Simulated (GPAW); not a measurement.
**Atomisation calculation of SiNH3O**

- system: SiNH3O
- method: vdW-DF-cx/plane waves, scalar-relativistic datasets (GPAW 26.7.0)

The geometry comes from this level: GFN2-xTB.

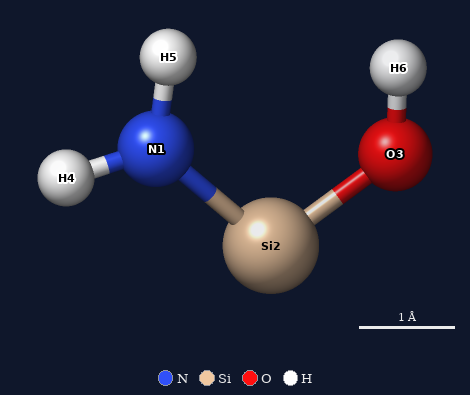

The structure as given in the input (ball-and-stick view, seen at a tilt; atoms are numbered from 1 in the order of the input). Bond lengths as drawn: H–N 1.00 to 1.01 Å, H–O 0.96 Å, N–Si 1.72 Å and O–Si 1.63 Å.

**Input file (atomise.py)**
```python
from ase import Atoms
from ase.io.zmatrix import parse_zmatrix
from gpaw import GPAW, PW

# Structure
zmat = """
N
Si 1 r2
O 2 r3 1 a3
H 1 r4 2 a4 3 d4
H 1 r5 4 a5 2 d5
H 3 r6 2 a6 1 d6
"""
values = dict(r2=1.71803, r3=1.625693, a3=102.70073, r4=1.004901, a4=122.63189, d4=-179.68172, r5=1.013398, a5=111.70398, d5=179.81641, r6=0.959529, a6=125.70385, d6=0.54858)
molecule = parse_zmatrix(zmat, defs=values)
molecule.set_cell([10.0, 10.0, 10.0])
molecule.center()
molecule.pbc = True

# Calculator
calculator = GPAW(mode=PW(340),
                  xc={'name': 'vdW-DF-cx', 'backend': 'libvdwxc'},
                  maxiter=150,
                  occupations={'name': 'fermi-dirac', 'width': 0.05},
                  symmetry='off',
                  txt='gs.txt')
molecule.calc = calculator

e = molecule.get_potential_energy()
e_mol = {'vdW-DF-cx': e}

# Spin-polarised atoms
e_atom = {}
for symbol in sorted(set(molecule.symbols)):
    atom = Atoms(symbol, cell=molecule.cell, pbc=molecule.pbc)
    atom.center()
    atom.calc = GPAW(mode={'name': 'pw', 'ecut': 340},
                     xc={'name': 'vdW-DF-cx', 'backend': 'libvdwxc'},
                     maxiter=150,
                     symmetry='off',
                     hund=True,
                     txt=f'{symbol}_atom.txt')
    e = atom.get_potential_energy()
    e_atom[symbol] = {'vdW-DF-cx': e}

atomisation = {xc: sum(e_atom[x][xc] for x in molecule.symbols) - e_mol[xc] for xc in e_mol}
for xc, de in atomisation.items():
    print(f'{xc:32} {de:9.3f} eV')
```

Command:
```bash
OMP_NUM_THREADS=1 python atomise.py
```

**The program's output**
```
vdW-DF-cx                           21.853 eV
```

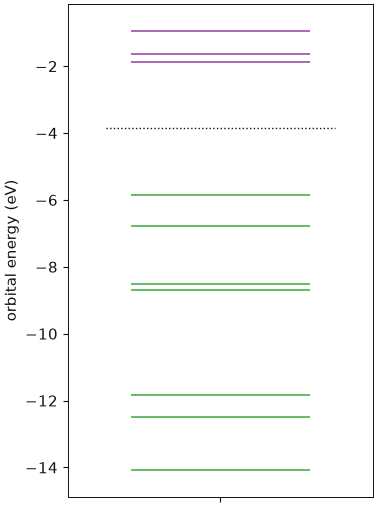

Orbital energies near the frontier; the dotted line parts filled from empty levels, and levels within 0.02 eV of each other stand side by side. Highest filled −5.84 eV, lowest empty −1.87 eV, 3.97 eV apart.

**Key numbers**

| quantity | value |
| --- | --- |
| outcome | converged |
| energy relative to the program's reference atoms | −11.2436 eV |
| atomisation energy | 21.853 eV |
| HOMO | −5.84 eV |
| LUMO | −1.87 eV |
| dipole moment | 2.91 D |
| hardware | 1 thread of AMD EPYC (Zen 3), 24 GiB of memory available, shared host |
| wall time | 4.8 min |
| peak memory | 1.3 GiB |
